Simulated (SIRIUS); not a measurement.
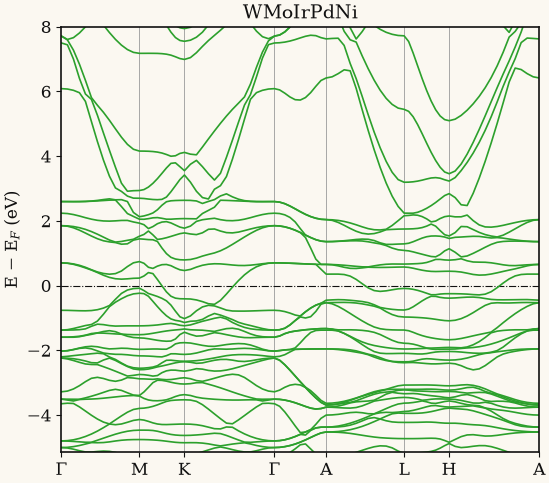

Band structure. Energies are counted from the Fermi level. The path runs straight from each named point to the next.

What lattice type does the k path imply?

A hexagonal (primitive) lattice: the path Γ–M–K–Γ–A–L–H–A runs through the special points of its Brillouin zone.

System: WMoIrPdNi, space group P3m1 (No. 156), 5 atoms in the cell, cell stretched.

```cif
data_structure
_symmetry_space_group_name_H-M 'P3m1'
_symmetry_Int_Tables_number 156
_cell_length_a 4.2013
_cell_length_b 4.2013
_cell_length_c 5.4876
_cell_angle_alpha 90.000
_cell_angle_beta 90.000
_cell_angle_gamma 120.000
_cell_volume 83.88
loop_
_atom_site_label
_atom_site_type_symbol
_atom_site_symmetry_multiplicity
_atom_site_Wyckoff_symbol
_atom_site_fract_x
_atom_site_fract_y
_atom_site_fract_z
_atom_site_occupancy
Ni1 Ni 1 a 0.00000 0.00000 0.02221 1
Mo1 Mo 1 c 0.66667 0.33333 0.45996 1
Pd1 Pd 1 b 0.33333 0.66667 0.74601 1
Ir1 Ir 1 b 0.33333 0.66667 0.25641 1
W1 W 1 c 0.66667 0.33333 0.99985 1
```

Method: PBE, all-electron FP-LAPW, no spin polarisation, no spin-orbit coupling, 7×7×5 k mesh, Methfessel-Paxton smearing of 0.02 eV (SIRIUS 7.12.0).

Metal, semiconductor or insulator?

A metal: 1 band crosses the Fermi level along this path.

Which levels at Γ lie nearest to the Fermi level?

At Γ the nearest levels lie 0.76 eV below and 0.70 eV above the Fermi level.

Spin-orbit coupling is left out, which matters for Ir and W. The k mesh is thin for a metal, so its Fermi level is uncertain. The cell was built by a generator and needn't be a form met in nature.

Cost: the PBE band structure behind this (5 atoms in its input) needed 56 min of wall time on 2 threads of Arm Neoverse V1. The host was shared with other jobs.
